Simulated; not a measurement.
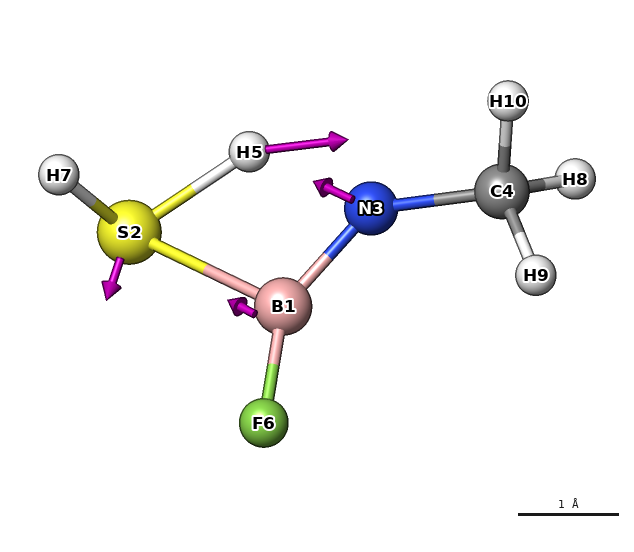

Arrows show the forces on the atoms, 1 Å of arrow for 1 eV/Å; forces under a tenth of the largest aren't drawn. Level of theory: PBE0-D4/def2-SVP.

Q: On which atom is the force largest, and how large is it?

A: On H5: 0.91 eV/Å.

Q: Along which bond is the force strongest?

A: S2–H5, now 1.469 Å: the forces push its atoms apart, so a first step downhill lengthens it.

List the force components in the frame of the picture (x right, y up, z towards the viewer), in eV/Å.

```
atom     Fx     Fy     Fz
  B1  −0.28   0.15  −0.22
  S2  −0.14  −0.43   0.15
  N3  −0.40   0.19  −0.28
  C4   0.00   0.00   0.00
  H5   0.83   0.10   0.35
  F6   0.00   0.00   0.00
  H7   0.00   0.00   0.00
  H8   0.00   0.00   0.00
  H9   0.00   0.00   0.00
 H10   0.00   0.00   0.00
```

Run time: the PBE0-D4/def2-SVP run behind this (10 atoms in its input) took 48 s (wall time) on 4 threads of Arm Neoverse V1. The host was shared, so the time is rough. The program was a development build.
